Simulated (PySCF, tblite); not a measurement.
# F₄H₄O₅SiSnTi, a small molecule taken as a stand-in for a surface group (Sn site with back bonds [H], O[Si](F)(F)F, O[Ti](O)(O)O): infrared bands, NMR shifts, core binding energies and electronic excitations

Wanted: the infrared bands, NMR shifts, core binding energies and electronic excitations for `[OH][Ti]([OH])([OH])[O][SnH]([F])[O][Si](F)(F)F`.

Computed with tblite 0.8.0 and PySCF 2.14.0; each step states its level. No surroundings beyond the atoms listed, unless a continuum is named. Atoms count from 0, parts from 1.

## Step 1: Starting point

16 atoms, charge 0, multiplicity 1; geometry: distance geometry start.

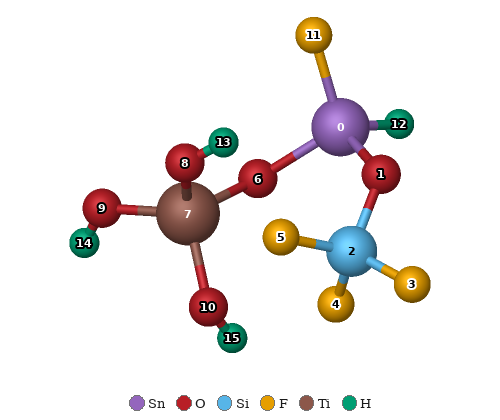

The starting geometry (tin purple, oxygen red, silicon blue, fluorine amber, titanium brown, hydrogen teal), atoms numbered.

## Step 2: Geometry optimisation with GFN1-xTB

Job settings and geometry (Å):

```
{"job": {"kind": "relax", "xc": "GFN1-xTB", "basis": "xTB"}, "charge": 0, "multiplicity": 1}
Sn     0.970013    -0.952019     1.975085
O      1.919966    -1.356815     0.187670
Si     1.973061    -0.236223    -1.177459
F      3.229439    -0.718730    -2.229113
F      2.270375     1.298529    -0.641896
F      0.491108    -0.290079    -1.996375
O     -0.010774     0.835299     1.844227
Ti    -1.089926     1.412409     0.350874
O     -1.747712    -0.118366    -0.600561
O     -2.575463     2.478363     0.978113
O      0.021931     2.472764    -0.862346
F     -0.338502    -2.372179     2.358994
H      2.125878    -0.902147     3.222686
H     -1.274434    -0.964914    -0.693845
H     -2.538690     3.445117     1.121603
H      0.774820     3.032079    -0.583968
```

Level: GFN1-xTB geometry optimisation, gas phase.

The run is started by

```bash
OMP_NUM_THREADS=1 python cluster_run.py task.json out
```

One launch serves the whole session: the jobs run in the order shown.

Standard output:

```text
step      E/eV     max force
  0   -1420.24201    3.238
  1   -1421.01485    2.373
  2   -1422.09565    5.030
  3   -1422.40987    1.161
  4   -1422.61932    0.875
  5   -1422.76022    0.843
  6   -1422.78321    0.498
  7   -1422.81402    0.366
  8   -1422.83009    0.413
  9   -1422.85090    0.488
 10   -1422.87078    0.420
 11   -1422.89051    0.414
 12   -1422.90988    0.358
 13   -1422.93115    0.516
 14   -1422.95366    0.558
 15   -1422.97313    0.433
 16   -1422.98930    0.382
 17   -1423.00627    0.493
 18   -1423.02913    0.544
 19   -1423.04370    0.742
 20   -1423.06822    0.358
 21   -1423.07954    0.184
 22   -1423.08896    0.301
 23   -1423.09783    0.378
 24   -1423.11240    0.400
 25   -1423.12741    0.271
 26   -1423.13685    0.196
 27   -1423.14078    0.210
 28   -1423.14312    0.412
 29   -1423.14764    0.182
 30   -1423.15425    0.182
 31   -1423.16182    0.256
 32   -1423.17099    0.274
 33   -1423.17821    0.217
 34   -1423.18355    0.206
 35   -1423.18884    0.203
 36   -1423.19685    0.311
 37   -1423.20554    0.353
 38   -1423.21334    0.322
 39   -1423.21822    0.144
 40   -1423.22061    0.158
 41   -1423.22300    0.187
 42   -1423.22740    0.260
 43   -1423.23334    0.247
 44   -1423.23789    0.164
 45   -1423.24036    0.465
 46   -1423.24297    0.227
 47   -1423.24653    0.153
 48   -1423.25034    0.267
 49   -1423.25321    0.262
 50   -1423.25574    0.193
 51   -1423.25753    0.111
 52   -1423.26035    0.157
 53   -1423.26416    0.217
 54   -1423.26821    0.196
 55   -1423.27172    0.177
 56   -1423.27639    0.195
 57   -1423.28356    0.251
 58   -1423.29453    0.393
 59   -1423.30383    0.482
 60   -1423.31871    0.340
 61   -1423.33319    0.371
 62   -1423.33849    0.509
 63   -1423.35330    0.444
 64   -1423.36393    0.315
 65   -1423.38639    0.367
 66   -1423.39540    0.330
 67   -1423.40814    0.220
 68   -1423.41319    0.136
 69   -1423.41612    0.110
 70   -1423.41773    0.090
 71   -1423.41985    0.083
 72   -1423.42132    0.089
 73   -1423.42229    0.088
 74   -1423.42318    0.085
 75   -1423.42431    0.085
 76   -1423.42553    0.102
 77   -1423.42659    0.087
 78   -1423.42739    0.058
 79   -1423.42810    0.064
 80   -1423.42889    0.083
 81   -1423.42989    0.092
 82   -1423.43099    0.078
 83   -1423.43205    0.060
 84   -1423.43286    0.066
 85   -1423.43335    0.059
 86   -1423.43367    0.039
 87   -1423.43393    0.041
 88   -1423.43424    0.054
 89   -1423.43463    0.061
 90   -1423.43506    0.065
 91   -1423.43539    0.052
 92   -1423.43558    0.030
 93   -1423.43572    0.035
 94   -1423.43588    0.050
 95   -1423.43611    0.056
 96   -1423.43642    0.048
 97   -1423.43672    0.041
 98   -1423.43689    0.033
 99   -1423.43700    0.028
100   -1423.43709    0.020
101   -1423.43716    0.029
102   -1423.43723    0.026
103   -1423.43728    0.022
104   -1423.43732    0.013
105   -1423.43735    0.016
106   -1423.43738    0.018
107   -1423.43742    0.017
108   -1423.43746    0.014
109   -1423.43751    0.017
110   -1423.43757    0.019
111   -1423.43763    0.021
112   -1423.43771    0.025
113   -1423.43777    0.017
114   -1423.43782    0.012
115   -1423.43784    0.010
116   -1423.43786    0.012
117   -1423.43789    0.014
118   -1423.43792    0.019
119   -1423.43797    0.018
120   -1423.43800    0.016
121   -1423.43802    0.016
122   -1423.43804    0.013
123   -1423.43807    0.012
124   -1423.43809    0.013
125   -1423.43810    0.015
126   -1423.43811    0.013
127   -1423.43813    0.014
128   -1423.43814    0.011
129   -1423.43815    0.009
130   -1423.43815    0.008
131   -1423.43816    0.007
```

Relaxation path:

```
step  energy from step 0 (eV)  largest force (eV/Å)
   0                   0.0000                3.2373
   5                  -2.5182                0.8425
  10                  -2.6288                0.4210
  15                  -2.7311                0.4329
  20                  -2.8262                0.3582
  25                  -2.8854                0.2720
  30                  -2.9122                0.1826
  35                  -2.9468                0.2024
  40                  -2.9786                0.1575
  45                  -2.9984                0.4650
  50                  -3.0137                0.1930
  55                  -3.0297                0.1774
  60                  -3.0767                0.3407
  65                  -3.1444                0.3669
  70                  -3.1757                0.0896
  75                  -3.1823                0.0843
  80                  -3.1869                0.0829
  85                  -3.1913                0.0587
  90                  -3.1931                0.0647
  95                  -3.1941                0.0558
 100                  -3.1951                0.0195
 105                  -3.1953                0.0167
 110                  -3.1956                0.0188
 115                  -3.1958                0.0105
 120                  -3.1960                0.0161
 125                  -3.1961                0.0148
 130                  -3.1961                0.0079
 131                  -3.1961                0.0072
```

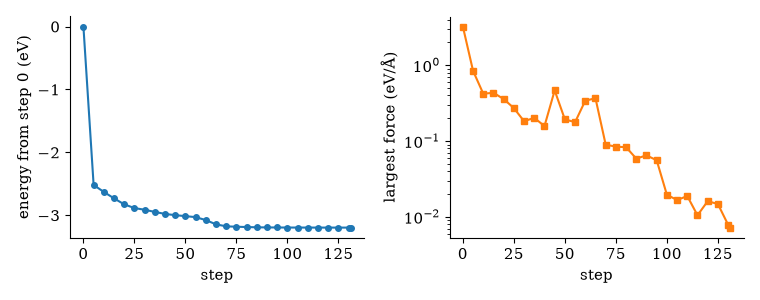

Energy and force, step by step.

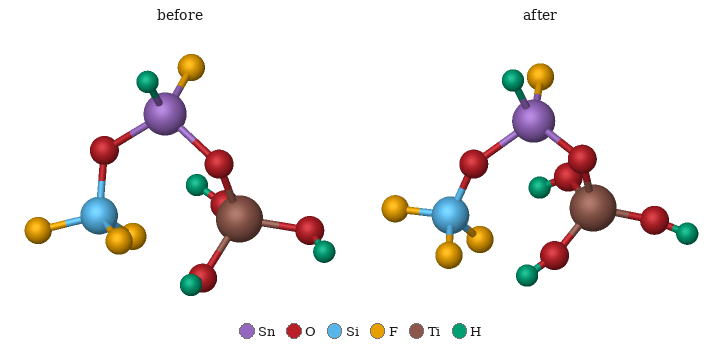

Before and after, at one scale.

Distances of close pairs at the start and the end, largest changes first:

```
   bond  before (Å)  after (Å)  change (Å)
 Sn0–O8       3.836      2.308      -1.528
Sn0–Ti7       3.532      2.841      -0.690
Ti7–O10       1.958      1.686      -0.272
 Ti7–O9       1.933      1.700      -0.233
 O6–Ti7       1.931      1.744      -0.187
 O1–Si2       1.767      1.584      -0.183
 Si2–F3       1.708      1.578      -0.130
 Ti7–O8       1.919      1.799      -0.119
```

## Step 3: Infrared spectrum: GFN1-xTB

Job settings and geometry (Å):

```
{"job": {"kind": "ir", "xc": "GFN1-xTB", "basis": "xTB"}, "charge": 0, "multiplicity": 1}
Sn     0.221865    -1.124983     1.588508
O      1.441712    -1.075768    -0.001686
Si     1.715013    -0.620943    -1.494528
F      2.707718    -1.604601    -2.226606
F      2.366274     0.822179    -1.603745
F      0.383736    -0.592026    -2.364448
O     -0.308515     0.744346     1.987743
Ti    -1.165512     1.109212     0.513192
O     -1.374277    -0.604358     0.005306
O     -2.660653     1.863611     0.806563
O     -0.123794     1.809969    -0.612350
F     -0.711586    -2.775630     1.655780
H      1.283833    -1.458248     2.785066
H     -0.995901    -0.999432    -0.784743
H     -3.422213     2.436237     0.871248
H      0.642302     2.070434    -1.125300
```

Method: GFN1-xTB harmonic vibrations, gas phase.

Standard output:

```text
mode    cm-1     km/mol
  1      42.0      1.30
  2      43.5      3.46
  3      62.4      5.48
  4      70.2      0.78
  5      81.6      0.95
  6      91.8      2.03
  7     120.3      7.24
  8     132.9     17.07
  9     150.3     20.86
 10     165.1      5.91
 11     185.8     28.87
 12     199.9     21.13
 13     223.6     17.69
 14     228.8      4.74
 15     242.9     43.92
 16     260.0     11.48
 17     284.6     92.86
 18     298.9    147.32
 19     321.6     77.70
 20     331.7     79.47
 21     334.6    266.29
 22     358.6    388.54
 23     372.6    375.39
 24     404.1     67.18
 25     438.6     64.03
 26     444.4     30.71
 27     473.5    199.52
 28     483.1    292.58
 29     518.1     97.40
 30     538.9     83.67
 31     614.7     17.57
 32     666.5    139.65
 33     692.2    363.85
 34     736.5     50.74
 35     755.0    210.79
 36     827.7    270.57
 37     852.7    252.61
 38    1022.1    629.95
 39    1892.5    247.21
 40    3643.2    115.15
 41    3693.5    180.12
 42    3745.5    161.01
```

The strongest bands and the atoms that carry them:

```
cm⁻¹  km/mol                                 atoms
 359   388.5          H15 39 %, H14 21 %, O10 12 %
 373   375.4                              H15 63 %
 483   292.6           O6 56 %, H12 19 %, Sn0 10 %
 692   363.9  O9 27 %, Ti7 27 %, O10 17 %, O6 15 %
 828   270.6            Si2 47 %, F5 26 %, F4 25 %
1022   630.0                     O1 62 %, Si2 35 %
```

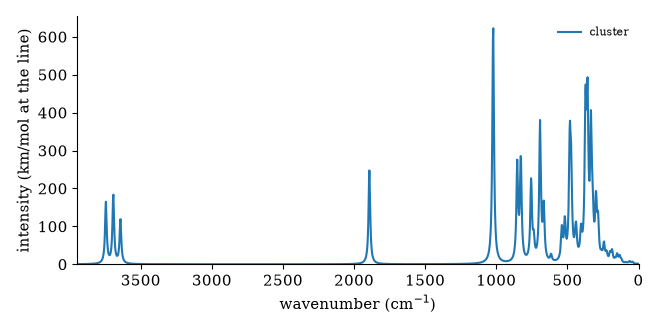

Infrared spectrum, unscaled, lines 14 cm⁻¹ wide.

## Step 4: Nuclear shieldings: PBE0/def2-SVP+pcSseg-1

Settings changed since step 3:

```diff
@@ -1,2 +1,2 @@
-{"job": {"kind": "ir", "xc": "GFN1-xTB", "basis": "xTB"}, "charge": 0, "multiplicity": 1}
+{"job": {"kind": "nmr", "xc": "PBE0", "basis": {"default": "pcSseg-1", "Sn": "def2-SVP"}}, "charge": 0, "multiplicity": 1}
 Sn     0.221865    -1.124983     1.588508
```

With the program's defaults for keys left out, this is: GIAO PBE0/pcSseg-1 Sn:def2-SVP NMR shielding, scalar relativity only through core potentials, gas phase.

Standard output:

```text
coarse grid: 78880 points
cycle   1  E = -2127.0335189353  dE = -1.874e+01  |g| = 3.342e+00  |ddm| = 9.525e+00
cycle   2  E = -2030.0910370825  dE =  9.694e+01  |g| = 1.858e+01  |ddm| = 2.682e+01
cycle   3  E = -2125.3077458411  dE = -9.522e+01  |g| = 4.276e+00  |ddm| = 2.491e+01
cycle   4  E = -2129.8333563944  dE = -4.526e+00  |g| = 1.707e+00  |ddm| = 4.844e+00
cycle   5  E = -2130.3433065399  dE = -5.100e-01  |g| = 5.126e-01  |ddm| = 1.408e+00
cycle   6  E = -2130.3636440487  dE = -2.034e-02  |g| = 3.790e-01  |ddm| = 4.687e-01
cycle   7  E = -2130.3868758283  dE = -2.323e-02  |g| = 1.135e-01  |ddm| = 2.517e-01
cycle   8  E = -2130.3891090291  dE = -2.233e-03  |g| = 4.160e-02  |ddm| = 8.083e-02
cycle   9  E = -2130.3894097093  dE = -3.007e-04  |g| = 1.315e-02  |ddm| = 3.346e-02
cycle  10  E = -2130.3894286929  dE = -1.898e-05  |g| = 8.491e-03  |ddm| = 1.067e-02
cycle  11  E = -2130.3894403865  dE = -1.169e-05  |g| = 2.162e-03  |ddm| = 4.948e-03
cycle  12  E = -2130.3894411007  dE = -7.142e-07  |g| = 7.672e-04  |ddm| = 1.415e-03
final grid: 163168 points
cycle  13  E = -2130.3892819649  dE = -1.509e-07  |g| = 1.543e-03  |ddm| = 2.534e-03
cycle  14  E = -2130.3892806288  dE =  1.336e-06  |g| = 3.200e-03  |ddm| = 2.466e-03
cycle  15  E = -2130.3892823091  dE = -1.680e-06  |g| = 5.302e-04  |ddm| = 1.736e-03
cycle  16  E = -2130.3892823582  dE = -4.912e-08  |g| = 5.314e-05  |ddm| = 3.008e-04
cycle  17  E = -2130.3892823586  dE = -3.924e-10  |g| = 2.506e-05  |ddm| = 4.387e-05
converged SCF energy = -2130.3892823586

GIAO shielding tensors (ppm)
atom      isotropic    diamagn.    paramagn.     s11        s22        s33       span
  0 Sn         nan         nan         nan        nan        nan        nan        nan
  1 O      250.825     398.949    -148.124    203.781    239.309    309.384    105.603
  2 Si     453.138     879.522    -426.384    423.789    437.429    498.195     74.407
  3 F      337.738     465.579    -127.841    296.666    298.917    417.631    120.965
  4 F      339.733     470.241    -130.508    298.907    307.958    412.333    113.426
  5 F      341.327     472.332    -131.005    301.752    305.186    417.041    115.289
  6 O     -149.705     402.115    -551.820   -397.272   -240.269    188.427    585.699
  7 Ti     -23.576    1607.469   -1631.044   -181.305    -35.545    146.123    327.428
  8 O      138.831     398.813    -259.982     36.007    152.265    228.221    192.214
  9 O       71.886     397.217    -325.331    -85.836      9.581    291.914    377.750
 10 O       51.200     400.616    -349.416   -148.017     12.501    289.116    437.133
 11 F      308.712     469.288    -160.576    221.983    274.947    429.207    207.224
 12 H       26.089      27.385      -1.296     17.334     18.609     42.324     24.991
 13 H       26.434      34.289      -7.854     20.083     26.602     32.618     12.535
 14 H       28.013      31.807      -3.793     22.427     22.875     38.739     16.312
 15 H       27.253      33.399      -6.147     19.411     27.113     35.234     15.823
```

It took 60 s on 1 thread of AMD EPYC 9R45, shared host; peak memory 1.4 GiB.

No reference compound was run at this level, so shieldings alone are listed.

```
atoms                         environment  σ (ppm)
  H12                                        26.09
  H13                                        26.43
  H15  hydrogen on an oxygen bonded to Ti    27.25
  H14  hydrogen on an oxygen bonded to Ti    28.01
   O6             oxygen bonded to Sn, Ti   -149.7
  O10              oxygen bonded to Ti, H     51.2
   O9              oxygen bonded to Ti, H     71.9
   O8                                        138.8
   O1             oxygen bonded to Si, Sn    250.8
  Si2            silicon bonded to 3 F, O    453.1
  F11               fluorine bonded to Sn    308.7
   F3               fluorine bonded to Si    337.7
   F4               fluorine bonded to Si    339.7
   F5               fluorine bonded to Si    341.3
  Ti7                                          -24
```

Atoms past Kr carry core potentials, so their printed shieldings have no meaning and are left out of the table.

Charges from the same density, by scheme (e):

```
atoms  Mulliken  ESP fit
  Sn0      1.38     1.32
   O1     -0.80    -0.80
  Si2      1.48     1.34
   F3     -0.39    -0.34
   F4     -0.42    -0.38
   F5     -0.42    -0.39
   O6     -0.75    -0.76
  Ti7      1.59     1.74
   O8     -0.66    -0.82
   O9     -0.63    -0.89
  O10     -0.62    -0.98
  F11     -0.48    -0.43
```

Mulliken charges:

Sn0 1.38; O1 -0.80; Si2 1.48; F3 -0.39; F4 -0.42; F5 -0.42; O6 -0.75; Ti7 1.59; O8 -0.66; O9 -0.63; O10 -0.62; F11 -0.48; H12 -0.08; H13 0.28; H14 0.25; H15 0.27

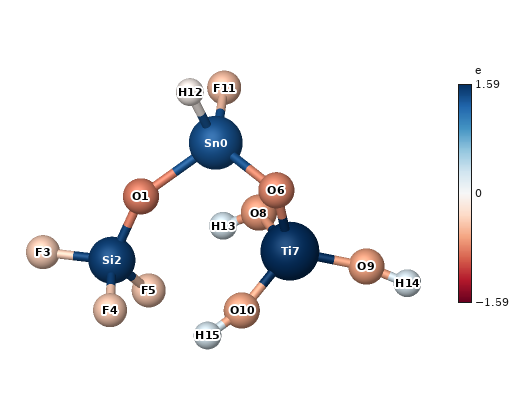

Mulliken charges, as colours on the atoms.

Mayer bond orders: Sn0–O1 0.60, O1–Si2 1.15, Si2–F3 1.00, Si2–F4 0.93, Si2–F5 0.89, Sn0–O6 0.77, O6–Ti7 1.00, Ti7–O8 0.64, Ti7–O9 0.95, Ti7–O10 0.99, Sn0–F11 0.84.

With diffuse functions Mulliken charges and Mayer bond orders lose their meaning; the other schemes are steadier.

## Step 5: X-ray photoelectron lines: SCAN, X2C

Settings changed since step 4:

```diff
@@ -1,2 +1,2 @@
-{"job": {"kind": "nmr", "xc": "PBE0", "basis": {"default": "pcSseg-1", "Sn": "def2-SVP"}}, "charge": 0, "multiplicity": 1}
+{"job": {"kind": "xps", "holes": 2}, "charge": 0, "multiplicity": 1}
 Sn     0.221865    -1.124983     1.588508
```

Method: delta-SCF UKS SCAN, pcX-2 on the ionised atom, pcseg-1 elsewhere, spin-free X2C.

Standard output:

```text
ground state, core basis on atom 1 (O), 262 functions
  cycle   1  E = -8097.86928722  |g| = 1.95e+00
  cycle   2  E = -8087.98237924  |g| = 7.33e+00
  cycle   3  E = -8097.97978422  |g| = 1.63e+00
  cycle   4  E = -8098.42276085  |g| = 8.28e-01
  cycle   5  E = -8098.53827872  |g| = 3.01e-01
  cycle   6  E = -8098.55427203  |g| = 1.49e-01
  cycle   7  E = -8098.55783034  |g| = 7.62e-02
  cycle   8  E = -8098.55892879  |g| = 1.04e-02
  cycle   9  E = -8098.55894491  |g| = 5.96e-03
  cycle  10  E = -8098.55894860  |g| = 2.85e-03
  cycle  11  E = -8098.55895359  |g| = 7.07e-04
  cycle  12  E = -8098.55895111  |g| = 2.04e-04
  E(ground) = -8098.19007615 Eh
hole in O 1s of atom 1
  cycle   1  E = -8077.93740097  |g| = 2.24e+00
  cycle   2  E = -8077.40570553  |g| = 2.26e+00
  cycle   3  E = -8078.66595030  |g| = 5.72e-01
  cycle   4  E = -8078.56288263  |g| = 7.53e-01
  cycle   5  E = -8078.74874501  |g| = 2.51e-01
  cycle   6  E = -8078.77436657  |g| = 8.35e-02
  cycle   7  E = -8078.77634949  |g| = 4.53e-02
  cycle   8  E = -8078.77711693  |g| = 9.59e-03
  cycle   9  E = -8078.77714873  |g| = 5.47e-03
  cycle  10  E = -8078.77715544  |g| = 1.81e-03
  cycle  11  E = -8078.77715694  |g| = 9.24e-04
  cycle  12  E = -8078.77715684  |g| = 6.11e-04
  cycle  13  E = -8078.77715639  |g| = 2.21e-04
  E(ion) = -8078.41009833 Eh   <S^2> = 0.7627   hole on atom = 1.000   binding energy = 538.241 eV
ground state, core basis on atom 6 (O), 262 functions
  cycle   1  E = -8098.55214155  |g| = 1.73e-01
  cycle   2  E = -8098.52841805  |g| = 3.82e-01
  cycle   3  E = -8098.55406987  |g| = 1.02e-01
  cycle   4  E = -8098.55534595  |g| = 6.34e-02
  cycle   5  E = -8098.55607759  |g| = 1.91e-02
  cycle   6  E = -8098.55615735  |g| = 4.99e-03
  cycle   7  E = -8098.55615880  |g| = 1.41e-03
  cycle   8  E = -8098.55616217  |g| = 4.51e-04
  E(ground) = -8098.18733620 Eh
hole in O 1s of atom 6
  cycle   1  E = -8077.94346178  |g| = 2.25e+00
  cycle   2  E = -8077.00995572  |g| = 2.50e+00
  cycle   3  E = -8078.40564541  |g| = 9.27e-01
  cycle   4  E = -8077.71337264  |g| = 1.80e+00
  cycle   5  E = -8078.76425518  |g| = 3.63e-01
  cycle   6  E = -8078.78009627  |g| = 2.85e-01
  cycle   7  E = -8078.81244736  |g| = 6.12e-02
  cycle   8  E = -8078.81409518  |g| = 1.84e-02
  cycle   9  E = -8078.81417596  |g| = 1.24e-02
  cycle  10  E = -8078.81423916  |g| = 2.18e-03
  cycle  11  E = -8078.81423996  |g| = 1.70e-03
  cycle  12  E = -8078.81424204  |g| = 7.53e-04
  cycle  13  E = -8078.81423995  |g| = 3.39e-04
  E(ion) = -8078.44638666 Eh   <S^2> = 0.7666   hole on atom = 1.000   binding energy = 537.179 eV
```

Wall time 30 s (1 thread of AMD EPYC 9R45, shared host); peak memory 1.1 GiB.

Atoms past Kr, which the light-atom basis doesn't hold, take an all-electron relativistic set.

Binding energies by hole, beside the orbital energy of the ground state; the difference holds orbital relaxation and, for a density functional, its self-interaction error:

```
     hole  stands for              environment  ΔSCF (eV)  −ε (eV)   ⟨S²⟩
O1s on O1          O1  oxygen bonded to Si, Sn     538.24    517.1  0.763
O1s on O6          O6  oxygen bonded to Sn, Ti     537.18    516.8  0.767
```

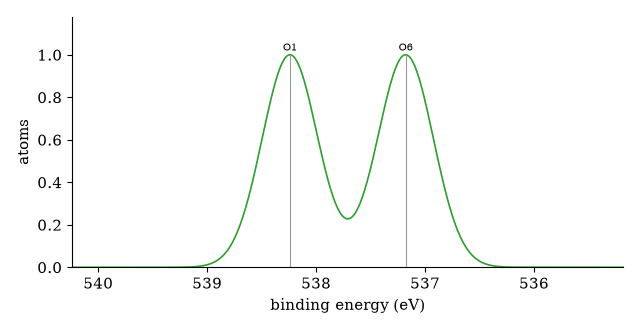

The O1s photoelectron lines, weighted by the number of atoms. Only 2 of the 5 O atoms are covered by sound results. Lines are broadened to a width of 0.60 eV (Gaussian).

(Continued in part 2 of 2.)
